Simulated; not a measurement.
# Bands of 1T-CrSe₂ monolayer along high-symmetry lines by spin

1T-CrSe₂ monolayer, with a = 3.406 Å in the plane. A PBE calculation by the program (a plane-wave cutoff of 420 eV and 18 × 18 × 1 k-points). The cell of 3 atoms carries a moment of 2.16 μB. Zero is the Fermi level, the same for both spins.

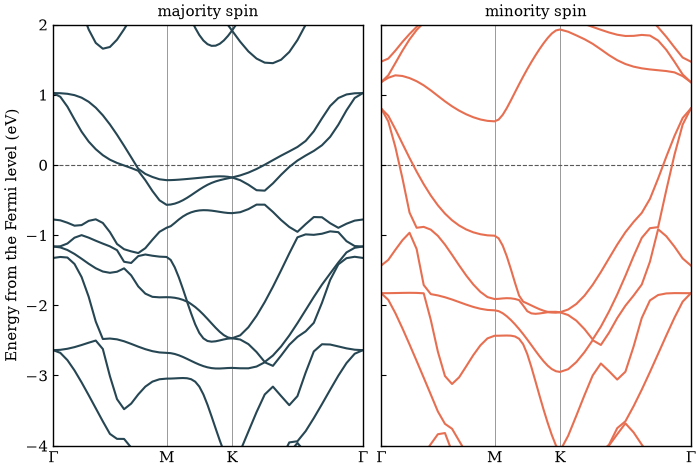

Two majority bands cross the Fermi level. Two minority bands cross the Fermi level. The bands are those of this one magnetic state; whether another order of the moments lies lower isn't tested here. Spin–orbit coupling isn't included.

Run time: 21 s on 2 threads of Intel Xeon 6975P-C (Granite Rapids), shared host (SCF, bands and DOS, PBE-D3(BJ), spin-polarised, CrSe2, 3 atoms, k-mesh 18×18×1, cutoff 420 eV).
